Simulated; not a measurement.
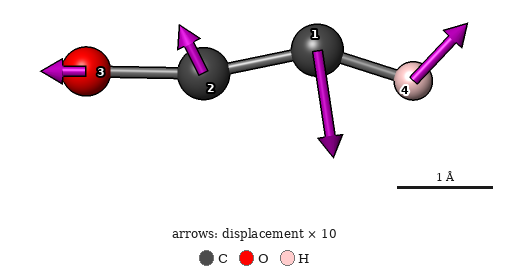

A relaxation of C2HO (charge −1). The starting structure is drawn; purple arrows show the displacements, 10 times their true length. The two geometries are superimposed by the best rigid fit.

A ball-and-stick model, seen face on.

The run was meant to prepare an end point of a later path (hydrogen shift) calculation, from a guessed geometry; whether the relaxed structure still is that end point isn't judged here.

Computed with RKS PBE0-D4/6-31G.

The input:
```yaml
crystal:
  periodic: [false, false, false]
  atoms:
    - { symbol: C, position_ang: [-0.01271, 0.65762, -0.19287] }
    - { symbol: C, position_ang: [0.0887, -0.48841, 0.22404] }
    - { symbol: O, position_ang: [0.38126, -1.53875, 0.80948] }
    - { symbol: H, position_ang: [-0.45725, 1.36954, -0.84065] }
total_charge: -1
basis:
  gaussian: { orbitals: "6-31G" }
hamiltonian:
  xc: pbe0
  dispersion: d4
relax:
  f_tol: 0.02
  max_steps: 50
output:
  orbitals: {}
```

Launched with:
```bash
dft run input.yaml --threads 1 --pin off --max-ram 2048MiB --backend cpu --events-out ev --progress --plain --runs-dir out
```

What happened in the run?

C1 moves most after the best rigid fit: 0.12 Å. Largest moves by element: C 0.12 Å, H 0.08 Å, O 0.05 Å. Some distances before and after: C2–O3 1.238 → 1.261 Å, C1–C2 1.224 → 1.244 Å. Bond angles that change, for instance: C2–C1–H4 150.7° → 168.4°, C1–C2–O3 167.3° → 177.7°. Over 9 accepted moves (10 points after the start) the energy falls by 2.47 kcal/mol. Largest force component: 2.6 eV/Å at the start, 0.0042 eV/Å at the end. The line search rejected the trial step at point 4 of the run, counted from 0.

Limits of the set-up: the basis has no diffuse functions, which an anion needs.

Cost: the PBE0-D4/6-31G relaxation behind this (4 atoms in its input) took 7.8 s on one thread of Arm Neoverse V1, with a peak memory of 0.094 GiB. The host was shared, so the time is rough. The program was a development build.
